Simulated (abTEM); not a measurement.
# Rocking curve of the 002 reflection of Ti₂AlC

Ti₂AlC in the hexagonal space group P6₃/mmc; a = 3.068 Å and c = 13.744 Å. A beam of 300 keV electrons is tilted in steps through the Bragg condition of 002 (1.0 on the axis, a tilt of 1.43 mrad), in a multislice simulation (abTEM) with the atoms at rest. It is also turned 46 mrad off the zone axis [100], so that at the Bragg condition 70 % or more of the intensity stays in the row of reflections through the direct beam and 002.

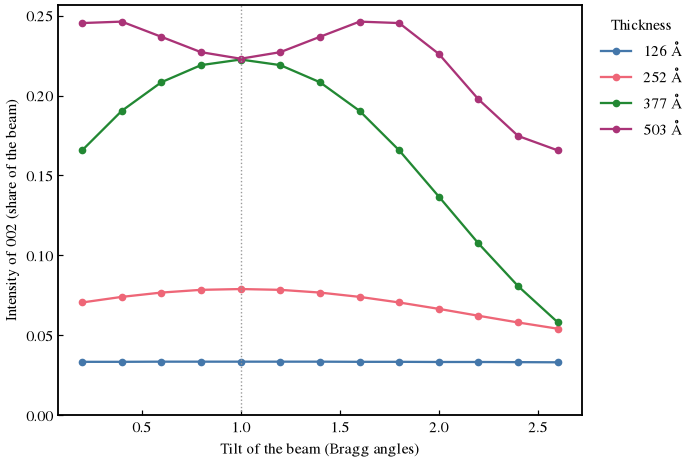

Behind 126 Å the curve is nearly flat, at about 3.4 %. Behind 503 Å the highest value shown is 25 %, at 0.2, 0.4 and 1.6 Bragg angles.

The run (abTEM, rocking curves, Ti2AlC) took 54 s on 1 thread of Intel Xeon Platinum 8259CL at 2.50GHz (Skylake/Cascade Lake), shared host.
